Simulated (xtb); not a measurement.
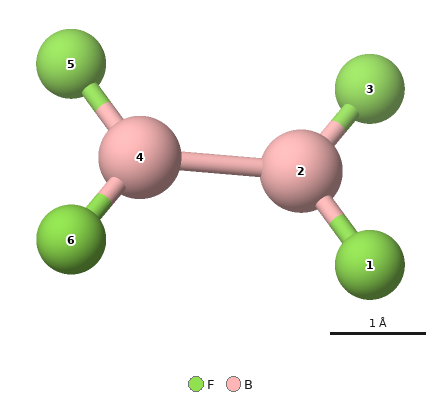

**Figure 1.** The structure as given in the input (ball-and-stick view, seen at an oblique angle; atoms are numbered from 1 in the order of the input). Bond lengths as drawn: B–B 1.72 Å and B–F 1.32 Å.

**Run report: B₂F₄, geometry relaxation (part 1 of 2)**

The run: geometry relaxation of B₂F₄ (diboron tetrafluoride), SMILES FB(F)B(F)F. Method and program: GFN1-xTB (xtb 6.7.1).

The geometry comes from this level: GFN2-xTB.

## The input (input.xyz)
```
6

F      0.77269000    -0.72776000     1.61335000
B      0.28661000    -0.70950000     0.39046000
F      0.29202000    -1.90102000    -0.16764000
B     -0.28659000     0.70954000    -0.39044000
F     -0.77535000     0.72711000    -1.61226000
F     -0.28938000     1.90164000     0.16651000
```

Machine: 1 thread of AMD EPYC (Zen 5), 16 GiB of memory available, shared host.

Command:
```bash
xtb input.xyz --gfn 1 --opt vtight > xtb.out
```

## Output
```
* xtb version 6.7.1
   ID    Z sym.   atoms
    1    9 F      1, 3, 5, 6
    2    5 B      2, 4

           -------------------------------------------------
          |                Calculation Setup                |
           -------------------------------------------------

          program call               : xtb input.xyz --gfn 1 --opt vtight
          coordinate file            : input.xyz
          omp threads                :                     1

           -------------------------------------------------
          |                 G F N 1 - x T B                 |
           -------------------------------------------------

      * Hamiltonian:
        H0-scaling (s, p, d)           1.850000    2.250000    2.000000
        zeta-weighting                 0.000000
      * Dispersion:
        s8                             2.400000
        a1                             0.630000
        a2                             5.000000
        s9                             0.000000
      * Repulsion:
        kExp                           1.500000
        rExp                           1.000000
      * Coulomb:
        alpha                          2.000000
        third order                    atomic
        anisotropic                    false
      * Halogen bond correction:
        rad-scale                      1.300000
        damping                        0.440000

          ...................................................
          :                      SETUP                      :
          :.................................................:
          :  # basis functions                  24          :
          :  # atomic orbitals                  24          :
          :  # shells                           12          :
          :  # electrons                        34          :
          :  # halogen bonds                     0          :
          :  max. iterations                   250          :
          :  Hamiltonian                  GFN1-xTB          :
          :  restarted?                      false          :
          :  GBSA solvation                  false          :
          :  PC potential                    false          :
          :  electronic temp.          300.0000000     K    :
          :  accuracy                    1.0000000          :
          :  -> integral cutoff          0.2500000E+02      :
          :  -> integral neglect         0.1000000E-07      :
          :  -> SCF convergence          0.1000000E-05 Eh   :
          :  -> wf. convergence          0.2000000E-04 e    :
          :  Broyden damping             0.4000000          :
          :  net charge                          0          :
          :  unpaired electrons                  0          :
          ...................................................

 iter      E             dE          RMSdq      gap      omega  full diag
   1    -23.5477937 -0.235478E+02  0.775E+00    5.02       0.0  T
   2    -23.6339366 -0.861429E-01  0.448E+00    4.57       1.0  T
   3    -23.6343244 -0.387777E-03  0.160E+00    4.46       1.0  T
   4    -23.6347360 -0.411537E-03  0.130E-01    4.53       1.0  T
   5    -23.6348383 -0.102350E-03  0.121E-02    4.50       3.4  T
   6    -23.6348392 -0.880825E-06  0.960E-04    4.51      42.5  T
   7    -23.6348392 -0.442927E-08  0.308E-04    4.51     132.4  T
   8    -23.6348392 -0.515321E-09  0.157E-07    4.51  100000.0  T
   9    -23.6348392 -0.461853E-13  0.117E-08    4.51  100000.0  T

   *** convergence criteria satisfied after 9 iterations ***

         #    Occupation            Energy/Eh            Energy/eV
      -------------------------------------------------------------
         1        2.0000           -0.8868590             -24.1327
       ...           ...                  ...                  ...
        11        2.0000           -0.5945820             -16.1794
        12        2.0000           -0.5875009             -15.9867
        13        2.0000           -0.5709299             -15.5358
        14        2.0000           -0.5707532             -15.5310
        15        2.0000           -0.5576477             -15.1744
        16        2.0000           -0.5575100             -15.1706
        17        2.0000           -0.4918266             -13.3833 (HOMO)
        18                         -0.3262363              -8.8773 (LUMO)
        19                         -0.1766387              -4.8066
        20                         -0.0261373              -0.7112
        21                          0.0927590               2.5241
        22                          0.2099801               5.7139
       ...                                ...                  ...
        24                          0.4226125              11.4999
      -------------------------------------------------------------
                  HL-Gap            0.1655903 Eh            4.5059 eV
             Fermi-level           -0.4090314 Eh          -11.1303 eV

 SCC (total)                   0 d,  0 h,  0 min,  0.002 sec
 SCC setup                      ...        0 min,  0.000 sec (  1.711%)
 Dispersion                     ...        0 min,  0.000 sec (  0.836%)
 classical contributions        ...        0 min,  0.000 sec (  0.422%)
 integral evaluation            ...        0 min,  0.000 sec ( 23.161%)
 iterations                     ...        0 min,  0.001 sec ( 34.191%)
 molecular gradient             ...        0 min,  0.001 sec ( 36.495%)
 printout                       ...        0 min,  0.000 sec (  2.433%)

         :::::::::::::::::::::::::::::::::::::::::::::::::::::
         ::                     SUMMARY                     ::
         :::::::::::::::::::::::::::::::::::::::::::::::::::::
         :: total energy             -23.550487197768 Eh    ::
         :: gradient norm              0.042939713963 Eh/a0 ::
         :: HOMO-LUMO gap              4.505942499977 eV    ::
         ::.................................................::
         :: SCC energy               -23.634839188562 Eh    ::
         :: -> electrostatic           0.070597014601 Eh    ::
         :: repulsion energy           0.085455375361 Eh    ::
         :: dispersion energy         -0.001103384567 Eh    ::
         :: halogen bond corr.         0.000000000000 Eh    ::
         :: add. restraining           0.000000000000 Eh    ::
         :: total charge              -0.000000000000 e     ::
         :::::::::::::::::::::::::::::::::::::::::::::::::::::

      -----------------------------------------------------------
     |                   =====================                   |
     |                        A N C O P T                        |
     |                   =====================                   |
     |               Approximate Normal Coordinate               |
     |                Rational Function Optimizer                |
      -----------------------------------------------------------
      -----------------------------------------------------------
     |                   =====================                   |
     |                        A N C O P T                        |
     |                   =====================                   |
     |               Approximate Normal Coordinate               |
     |                Rational Function Optimizer                |
      -----------------------------------------------------------

          ...................................................
          :                      SETUP                      :
          :.................................................:
          :   optimization level         verytight          :
          :   max. optcycles                   200          :
          :   ANC micro-cycles                  20          :
          :   degrees of freedom                12          :
          :.................................................:
          :   RF solver                   davidson          :
          :   write xtbopt.log                true          :
          :   linear?                        false          :
          :   energy convergence         0.1000000E-06 Eh   :
          :   grad. convergence          0.2000000E-03 Eh/α :
          :   maxmium RF displ.          1.0000000          :
          :   Hlow (freq-cutoff)         0.1000000E-01      :
          :   Hmax (freq-cutoff)         5.0000000          :
          :   S6 in model hess.         20.0000000          :
          ...................................................

generating ANC from exact Hessian ...
Using Lindh-Hessian (1995)
 Shifting diagonal of input Hessian by    0.0000000000000000
 Lowest  eigenvalues of input Hessian
    0.000000    0.000000    0.000000    0.000000    0.000000    0.000000
    0.012127    0.017275    0.027287    0.045791    0.086880    0.090343
    0.313534    0.409852    1.276896    1.511809    1.702510    1.800532
 Highest eigenvalues
    0.313534    0.409852    1.276896    1.511809    1.702510    1.800532

........................................................................
.............................. CYCLE    1 ..............................
........................................................................

 iter      E             dE          RMSdq      gap      omega  full diag
   1    -23.6348392 -0.236348E+02  0.118E-09    4.51       0.0  T
   2    -23.6348392 -0.355271E-14  0.136E-10    4.51  100000.0  T
   3    -23.6348392  0.106581E-13  0.753E-11    4.51  100000.0  T
     SCC iter.                  ...        0 min,  0.000 sec
     gradient                   ...        0 min,  0.001 sec
 * total energy  :   -23.5504872 Eh     change        0.2131628E-13 Eh
   gradient norm :     0.0429397 Eh/α   predicted     0.0000000E+00 (-100.00%)
   displ. norm   :     0.1411195 α      lambda       -0.2933355E-02
   maximum displ.:     0.1378353 α      in ANC's #6, #10, #8, ...

........................................................................
.............................. CYCLE    2 ..............................
........................................................................

 iter      E             dE          RMSdq      gap      omega  full diag
   1    -23.6355460 -0.236355E+02  0.459E-02    4.38       0.0  T
   2    -23.6355626 -0.165899E-04  0.183E-02    4.37       2.2  T
   3    -23.6355627 -0.621090E-07  0.112E-02    4.37       3.7  T
   4    -23.6355627 -0.658645E-09  0.162E-05    4.37    2512.3  T
   5    -23.6355627 -0.189004E-11  0.140E-06    4.37   29069.4  T
     SCC iter.                  ...        0 min,  0.000 sec
     gradient                   ...        0 min,  0.001 sec
 * total energy  :   -23.5523463 Eh     change       -0.1859079E-02 Eh
   gradient norm :     0.0131402 Eh/α   predicted    -0.1495886E-02 ( -19.54%)
   displ. norm   :     0.0463992 α      lambda       -0.3120929E-03
   maximum displ.:     0.0401796 α      in ANC's #6, #8, #4, ...

........................................................................
.............................. CYCLE    3 ..............................
........................................................................

 iter      E             dE          RMSdq      gap      omega  full diag
   1    -23.6342545 -0.236343E+02  0.242E-02    4.32       0.0  T
   2    -23.6342573 -0.276368E-05  0.103E-02    4.32       4.0  T
   3    -23.6342573 -0.123179E-07  0.597E-03    4.32       6.8  T
   4    -23.6342573 -0.355804E-10  0.104E-05    4.32    3922.6  T
   5    -23.6342573 -0.916600E-12  0.159E-06    4.32   25620.8  T
     SCC iter.                  ...        0 min,  0.000 sec
     gradient                   ...        0 min,  0.001 sec
 * total energy  :   -23.5524960 Eh     change       -0.1497365E-03 Eh
   gradient norm :     0.0023694 Eh/α   predicted    -0.1563827E-03 (   4.44%)
   displ. norm   :     0.0292002 α      lambda       -0.5252453E-04
   maximum displ.:     0.0283687 α      in ANC's #4, #8, #10, ...

........................................................................
.............................. CYCLE    4 ..............................
........................................................................

 iter      E             dE          RMSdq      gap      omega  full diag
   1    -23.6334937 -0.236335E+02  0.755E-03    4.31       0.0  T
   2    -23.6334938 -0.745490E-07  0.393E-03    4.31      10.4  T
   3    -23.6334938 -0.239432E-09  0.163E-03    4.31      25.0  T
   4    -23.6334938 -0.114067E-09  0.512E-06    4.31    7979.8  T
   5    -23.6334938 -0.227374E-12  0.683E-07    4.31   59741.0  T
     SCC iter.                  ...        0 min,  0.000 sec
     gradient                   ...        0 min,  0.001 sec
 * total energy  :   -23.5524854 Eh     change        0.1057732E-04 Eh
   gradient norm :     0.0030879 Eh/α   predicted    -0.2628346E-04 (-348.49%)
   displ. norm   :     0.0186567 α      lambda       -0.4916009E-04
   maximum displ.:     0.0177905 α      in ANC's #4, #6, #10, ...

........................................................................
.............................. CYCLE    5 ..............................
........................................................................

 iter      E             dE          RMSdq      gap      omega  full diag
   1    -23.6336059 -0.236336E+02  0.272E-03    4.31       0.0  T
   2    -23.6336059 -0.446586E-07  0.102E-03    4.31      40.2  T
   3    -23.6336059 -0.207713E-09  0.603E-04    4.31      67.8  T
   4    -23.6336059 -0.888178E-13  0.273E-07    4.31  100000.0  T
   5    -23.6336059 -0.213163E-13  0.105E-07    4.31  100000.0  T
     SCC iter.                  ...        0 min,  0.000 sec
     gradient                   ...        0 min,  0.001 sec
 * total energy  :   -23.5525101 Eh     change       -0.2466313E-04 Eh
   gradient norm :     0.0002862 Eh/α   predicted    -0.2458864E-04 (  -0.30%)
   displ. norm   :     0.0012913 α      lambda       -0.1432447E-06
   maximum displ.:     0.0010434 α      in ANC's #6, #8, #10, ...

........................................................................
.............................. CYCLE    6 ..............................
........................................................................
```

Timing: the xtb run behind this (6 atoms in its input) took 0.03 s (wall time) on one thread of AMD EPYC 9R45 (Zen 5). The machine was shared, so the time is rough.
